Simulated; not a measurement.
# Run report: C$_{5}$H$_{8}$, single-point calculation

C$_{5}$H$_{8}$ (trans-1,3-Pentadiene), multiplicity 3, computed with r2SCAN/def2-SVP, UKS.

The geometry is that of the parent species in another charge or spin state. The geometry comes from this level: PBE0-D4/def2-TZVP.

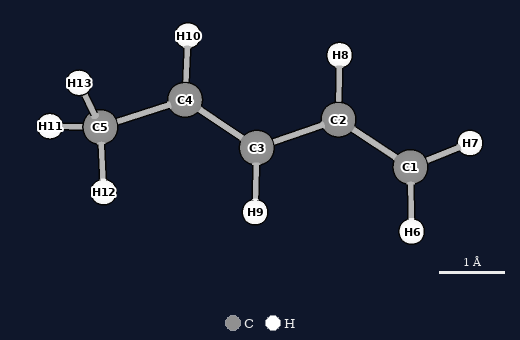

*The structure (ball-and-stick view, seen at a tilt; atoms are numbered from 1 in the order of the input).*

Bond lengths as drawn: C–C 1.33 to 1.49 Å and C–H 1.08 to 1.10 Å.

**The input**
```yaml
crystal:
  periodic: [false, false, false]
  atoms:
    - {symbol: C, position_ang: [-0.758060, 2.043110, -1.521230]}
    - {symbol: C, position_ang: [-0.501900, 1.414260, -0.374400]}
    - {symbol: C, position_ang: [-0.026830, 0.051100, -0.276790]}
    - {symbol: C, position_ang: [0.226930, -0.570240, 0.876690]}
    - {symbol: C, position_ang: [0.714830, -1.968530, 1.005770]}
    - {symbol: H, position_ang: [-0.618950, 1.549280, -2.477690]}
    - {symbol: H, position_ang: [-1.112770, 3.066110, -1.541210]}
    - {symbol: H, position_ang: [-0.652540, 1.940440, 0.566300]}
    - {symbol: H, position_ang: [0.126350, -0.482780, -1.213720]}
    - {symbol: H, position_ang: [0.068030, -0.021000, 1.803780]}
    - {symbol: H, position_ang: [0.016570, -2.577800, 1.589290]}
    - {symbol: H, position_ang: [0.844810, -2.439060, 0.029420]}
    - {symbol: H, position_ang: [1.673530, -2.004880, 1.533810]}
basis:
  gaussian: {orbitals: def2-SVP}
magnetization: {spin_polarized: true, initial_magnetization: 2}
hamiltonian: {xc: {name: r2SCAN}}
accuracy: high
output: {orbitals: {seedname: orbitals}}
```

Machine: 1 thread of Arm Neoverse V2, 24 GiB of memory available, shared host.

Launched with:
```bash
dft run run.yaml --threads 1 --pin off --max-ram 3480MiB --events-out events.jsonl --progress --plain --runs-dir runs
```

**Output**
```
Functional definition: r2SCAN
  name "r2SCAN"
  parameter k0 = 0.174
  parameter k1 = 0.065
  parameter a1 = 4.9479
  exchange = r2scan_x(k0 = k0, k1 = k1, a1 = a1)
  correlation = r2scan_c
2739 factors; integrals over basis functions are off by at most 1.3e-8 eV
mean field evaluation 1: about -5294.6603 eV, gradient 4.1e1 eV
mean field evaluation 2: about -5292.2080 eV, gradient 4.7e1 eV
mean field evaluation 4: about -5303.8033 eV, gradient 7.9e0 eV
mean field evaluation 8: about -5304.1724 eV, gradient 1.2e-1 eV
mean field evaluation 16: about -5304.1726 eV, gradient 6.8e-4 eV
mean field evaluation 32: about -5303.9688 eV, gradient 1.9e0 eV
mean field -5304.17255510 eV, -194.9247461028 hartree, gradient 5.0e-8 eV, S^2 2.009106; 2 other end points of the search recorded, 0 dependent functions left out
reference -5304.17255726 eV, -194.9247461821 hartree; 20, 18 occupied and 90, 92 virtual orbitals, 2739 factors
Total energy: -5304.17255726 eV, -194.9247461821 hartree
```

**Summary**

| quantity | value |
| --- | --- |
| outcome | converged |
| total energy | −194.924746 hartree |
| basis functions | 110 |
| ⟨S²⟩ | 2.009 |
| SCF solution under orbital rotations | stable |
| HOMO (either spin) | −2.44 eV |
| LUMO (either spin) | −4.28 eV |
| wall time | 28 s |
| peak memory | 0.57 GiB |
